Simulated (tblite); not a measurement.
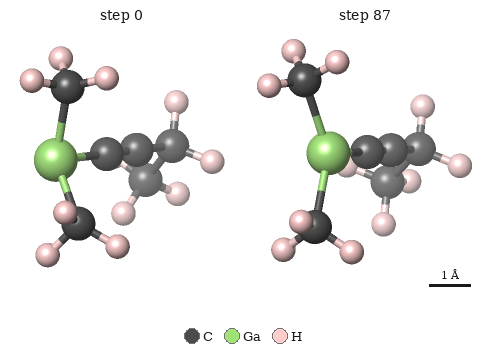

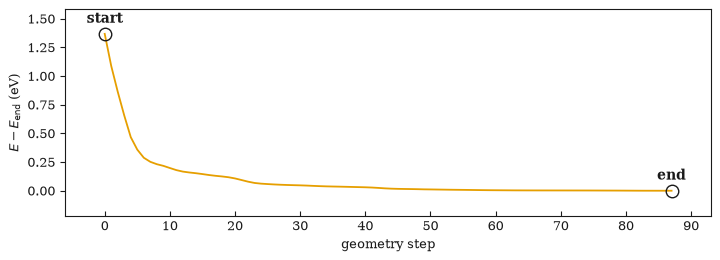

First and last geometry of a relaxation of C$_{6}$H$_{11}$Ga, with the history of the run. Style: ball-and-stick. Shown from a free direction.

Method: tblite 0.8.0, GFN2-xTB geometry optimisation, gas phase. 

### Read the history and describe the run.

It converged. The atom that moves furthest after the best rigid fit is the Ga atom (0.77 Å). Largest moves by element: Ga 0.77 Å, H 0.58 Å, C 0.44 Å. Among the contacts that change: C–Ga 1.920 → 2.036 Å, C–Ga 2.030 → 1.971 Å, C–Ga 1.995 → 2.035 Å, C–H 1.134 → 1.094 Å. Among the angles between lasting bonds that change: Ga–C–H 132.1° → 111.5°, C–Ga–C 100.3° → 117.6°, C–Ga–C 106.0° → 117.8°. Among other motions, groups turn about C–C by about 25°. Over 87 geometry steps the energy falls by 1.368 eV. The run took 0.61 s on 1 thread of Intel(R) Xeon(R) Platinum 8488C, on a shared host.
